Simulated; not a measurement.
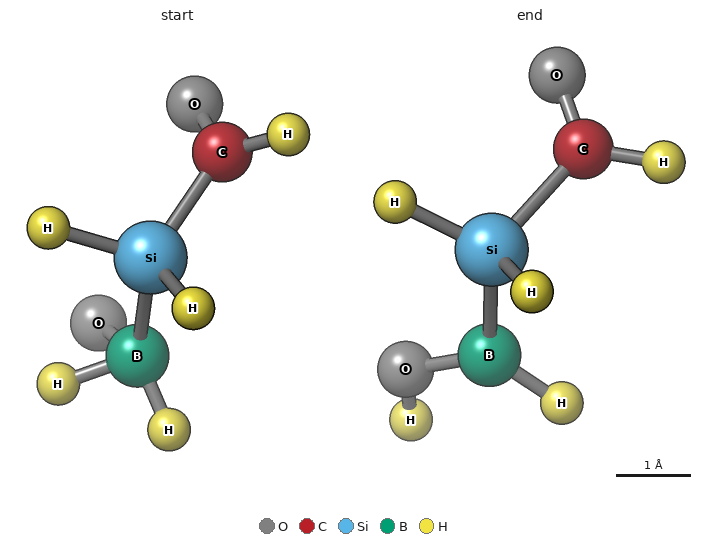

The structure of CH₅BO₂Si before (left) and after (right) a relaxation, at one scale.

A ball-and-stick model, seen from a free direction.

The run was meant to prepare an end point of a later path (hydrogen shift) calculation, from a guessed geometry; whether the relaxed structure still is that end point isn't judged here.

Computed with an electronic-structure code, RKS B3LYP-D4/cc-pVDZ.

Input
```yaml
crystal:
  periodic: [false, false, false]
  atoms:
    - { symbol: O, position_ang: [-1.7503, -0.697, 1.378] }
    - { symbol: C, position_ang: [-1.7912, -0.1616, 0.2501] }
    - { symbol: Si, position_ang: [-0.3247, 0.7364, -0.3616] }
    - { symbol: B, position_ang: [1.2926, -0.4717, -0.3987] }
    - { symbol: O, position_ang: [1.6678, -1.1468, 0.8117] }
    - { symbol: H, position_ang: [-2.6589, -0.2291, -0.39] }
    - { symbol: H, position_ang: [0.0344, 1.8551, 0.563] }
    - { symbol: H, position_ang: [-0.5028, 1.2702, -1.7075] }
    - { symbol: H, position_ang: [1.7717, -0.6833, -1.3757] }
    - { symbol: H, position_ang: [2.26395, -0.05314, 0.10149] }
basis:
  gaussian: { orbitals: cc-pVDZ }
hamiltonian:
  xc: b3lyp
  dispersion: d4
relax:
  f_tol: 0.02
  max_steps: 50
output:
  orbitals: {}
```

Command:
```bash
dft run input.yaml --threads 2 --pin off --max-ram 3072MiB --backend cpu --events-out ev --progress --plain --runs-dir out
```

Q: What changed between the two?

A: The largest moves after the best rigid fit, 1.13 Å, are those of O5 and H10. Largest moves by element: O 1.13 Å, H 1.12 Å, Si 0.21 Å, B 0.14 Å, C 0.12 Å. Some distances before and after: B4–H10 1.170 → 1.953 Å, O5–H10 1.434 → 0.970 Å, C2–Si3 1.825 → 1.952 Å, B4–H9 1.109 → 1.213 Å. New bonds form: O5–H10 (1.43 → 0.97 Å). Bonds break: B4–H10 (1.17 → 1.95 Å). Among the angles between lasting bonds that change: B4–Si3–H7 105.5° → 114.6°, C2–Si3–H8 113.0° → 106.6°, C2–Si3–B4 110.8° → 107.4°. Among other motions, groups turn about Si3–B4 by about 55°, C2–Si3 by about 35°. After 31 accepted moves (36 points after the start) the energy has fallen by 4.408 eV. Largest force component: 5.4 eV/Å at the start, 0.0056 eV/Å at the end. The line search rejected the trial steps at points 20, 22, 26, 32, 35 of the run, counted from 0. The forces were under the threshold at step 34 (counted from 0), but the run went on from there. The run took 89 s on 2 threads of Intel(R) Xeon(R) Platinum 8488C (Sapphire Rapids), with other jobs on the host, peak memory 0.23 GiB.
